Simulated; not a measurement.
## BePd3C (built on the sites of a database entry of CaPd3C), mode at q = (0, 0, -0.5) of 127.9i cm⁻¹, pattern of space group no. 51: energy from the parent against largest atomic shift, fitted and tested on a withheld row

System: BePd3C (built on the sites of a database entry of CaPd3C), mode at q = (0, 0, -0.5) of 127.9i cm⁻¹, pattern of space group no. 51, 2 Be, 6 Pd and 2 C in the cell. Cell as run: a = 4.016, b = 4.016, c = 8.031 Å, angles 90.0, 90.0, 90.0°, 10 atoms. From the study “What BePd3C (built on the sites of a database entry of CaPd3C) distorts into”.

Method: DFT PBEsol, scalar-relativistic, plane waves, PAW. Settings shared by all rows: cutoff 420 eV, Methfessel-Paxton occupations, smearing width 0.2 eV. Of the 6 patterns followed to their end from this parent, this one ends 0.585 meV/atom above the lowest, P2_1/m. Another end point lies within 1 meV/atom; how such a difference moves with mesh and cutoff was not tested. Each path keeps the symmetry of its pattern, so a lower phase may lie along a pattern not tried. A phonon run warned that its eigensolver left some bands unconverged in a pass. The starting cell was built on a prototype and not taken from a measurement, so the phase need not exist.

Computed values, one withheld:

```tsv
largest atomic shift (Å)	energy from the parent (meV/atom)
0	0.00
0.04	-0.45
0.08	-1.69
0.14	-4.47
0.22	-8.70
0.32	-12.23
0.45	-7.42
0.6	?
```

**Question.** What energy from the parent should the row at largest atomic shift = 0.6 Å hold? Fit a suitable law to the other rows.

**Law.** Measured from the parent, where it is zero, the energy is expanded in even powers of the amplitude, as for a mode whose two signs are alike. In symbols, E = c2 u² + c4 u⁴ + c6 u⁶, with energy from the parent in meV/atom.

**Fit.** Least squares on 6 rows gives c2 = -250.856, c4 = 1521.56 and c6 = -2290.32.

```tsv
largest atomic shift (Å)	computed	fit	computed − fit
0.04	-0.45	-0.397	-0.053
0.08	-1.69	-1.544	-0.146
0.14	-4.47	-4.350	-0.120
0.22	-8.70	-8.837	0.137
0.32	-12.23	-12.192	-0.038
0.45	-7.42	-7.423	0.003
```

The quadratic term is negative, so the parent is unstable along this mode; the fit's minimum lies at u = 0.331 Å, 12.2 meV/atom down.

**Prediction.** At largest atomic shift = 0.6 Å the law predicts 0.029 meV/atom. The computed value is 22.42 meV/atom, 22.391 above the prediction (77622.9 % of it). The row lies beyond the fitted rows, so this is an extrapolation. The miss is 230 times the rms residual of the fit, 0.099.

So the prediction fails: the law follows the fitted rows but not this one.

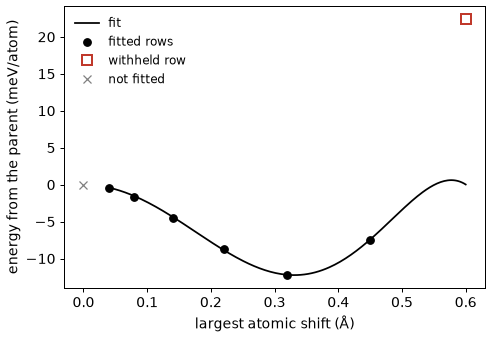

The rows, the fitted law and the withheld row.

Wall times in the study that this comes from, which may hold more runs than are used here (PBEsol, BePd3C, cutoff 420 eV), all on 4 threads of Arm Neoverse V1, shared host:

| run | atoms | k-mesh | q-mesh | runs | wall time |
| --- | --- | --- | --- | --- | --- |
| SCF | 5 | 6×6×6 | – | 1 | 1.3 s |
| cell relaxation | 5 | 6×6×6 | – | 1 | 3.1 s |
| cell relaxation | 5 | 10×10×10 | – | 1 | 6.5 s |
| cell relaxation | 5 | 12×12×12 | – | 1 | 6 s |
| DFPT phonons | 5 | 12×12×12 | – | 1 | 2 min |
| DFPT phonons | 5 | 12×12×12 | 4×4×4 | 1 | 61 min |
| SCF | 10 | 10×10×6 | – | 15 | 11 to 24 s each |
| cell relaxation | 10 | 10×10×6 | – | 1 | 2.8 min |

[Logs are printed without paths, hosts, clocks, repeated set-up lines and the standing remarks that a program may print on its own settings, such as how far it seeks lower states.]

[Hosts, paths, dates, database ids (printed as entryN), source tags and the programs' standing remarks are cut or masked in the printed files.]
